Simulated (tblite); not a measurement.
## Run report: C3H6BrSSi (charge −1), nudged elastic band

- system: C3H6BrSSi, charge −1, SMILES Br[SiH-][C@H]1CCS1
- method: GFN2-xTB climbing-image nudged elastic band, gas phase (tblite 0.8.0)

The run did not end well.

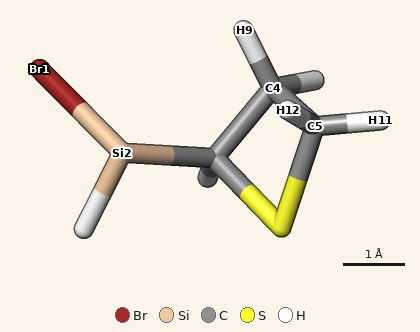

*The structure (stick view, seen at a tilt; atoms are numbered from 1 in the order of the input).*

Bond lengths as drawn: Br–Si 2.40 Å, C–C 1.52 Å, C–H 1.09 to 1.10 Å, C–S 1.83 to 1.85 Å, C–Si 1.92 Å and H–Si 1.49 Å.

### Input file
```
{"job": {"xc": "GFN2-xTB", "basis": "xTB", "kind": "neb"}, "charge": -1, "multiplicity": 1}
Br     3.082238     1.401273     0.442306
Si     1.530554     0.421547    -1.103053
C      0.487737    -0.555282     0.173437
C     -0.638802     0.273913     0.776195
C     -1.598825     0.039913    -0.381363
S     -0.703393    -1.459171    -0.921509
H      2.447780    -0.695469    -1.461041
H      0.973549    -1.244942     0.873064
H     -0.382952     1.321685     0.957817
H     -1.032916    -0.154585     1.704507
H     -2.643432    -0.150033    -0.132172
H     -1.520340     0.800466    -1.159028
```

The first line tells a small driver script what to run in tblite; the rest is the geometry in Å.

Machine: 1 CPU thread, shared host.

Launch command:
```bash
OMP_NUM_THREADS=1 python <driver script> task.json out
```

### What the program printed
```
image   E - E0 / eV
  0       0.0000
  1       3.5320
  2       1.2123
  3       0.2552
  4       0.1565
  5       0.1311
  6       0.1237
```

### What the run reported

```json
{"quantity": "outcome", "value": "not converged"}
{"quantity": "forward barrier", "value": "3.532 eV"}
{"quantity": "wall time", "value": "5.7 s"}
{"quantity": "peak memory", "value": "0.19 GiB"}
```

The run did not converge. At least one of its steps failed, so the values that rest on that step are not results.

Hardware: one thread of Arm Neoverse V2. The machine was shared with other jobs.
